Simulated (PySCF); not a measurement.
# PO$_{2}$ (charge +1): single-point calculation

- system: PO$_{2}$, charge +1, SMILES O=[P+]=O
- method: HF/6-311++G(3df,3pd), RHF (PySCF 2.14.0)

The geometry comes from this level: GFN2-xTB.

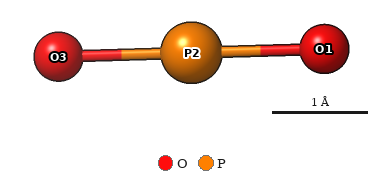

The structure as given in the input (ball-and-stick view, seen at a tilt; atoms are numbered from 1 in the order of the input). Bond lengths as drawn: O–P 1.41 Å.

Results in brief

```json
{"quantity": "outcome", "value": "converged"}
{"quantity": "total energy", "value": "−490.138956 hartree"}
{"quantity": "basis functions", "value": "125"}
{"quantity": "HOMO", "value": "−23.64 eV"}
{"quantity": "LUMO", "value": "−8.42 eV"}
{"quantity": "hardware", "value": "1 thread of Arm Neoverse V1, 24 GiB of memory available, shared host"}
{"quantity": "wall time", "value": "3.6 s"}
{"quantity": "peak memory", "value": "0.34 GiB"}
```

Remarks

Also noted for this run: dipole of an ion depends on the origin.

The input (input.py)
```python
from pyscf import gto, scf

mol = gto.M(
    atom='start.xyz',
    basis='6-311++g(3df,3pd)',
    charge=1,
    spin=0,
    max_memory=1860,
    verbose=3,
)

calc0 = scf.RHF(mol)
calc0.conv_tol = 1e-10
calc0.kernel()
if not calc0.converged:
    calc0 = calc0.newton().run(calc0.mo_coeff, calc0.mo_occ)

e_tot = calc0.e_tot
print('E = %.10f Eh' % e_tot)
```

File start.xyz
```
3
O2P
O      0.792290     1.025900     0.548180
P      0.000230    -0.000210     0.000340
O     -0.792520    -1.025690    -0.548520
```

Command:
```bash
OMP_NUM_THREADS=1 python input.py
```

The program's output
```
converged SCF energy = -490.138955580199
E = -490.1389555802 Eh
```

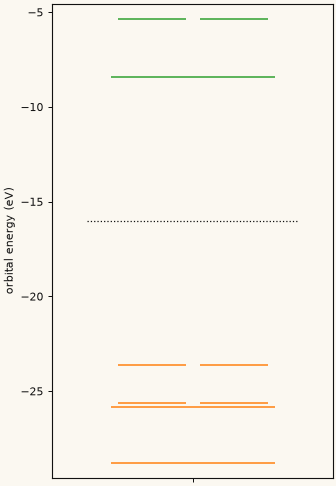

Orbital energies near the frontier; the dotted line parts filled from empty levels, and levels within 0.02 eV of each other stand side by side. Highest filled −23.64 eV, lowest empty −8.42 eV, 15.22 eV apart.
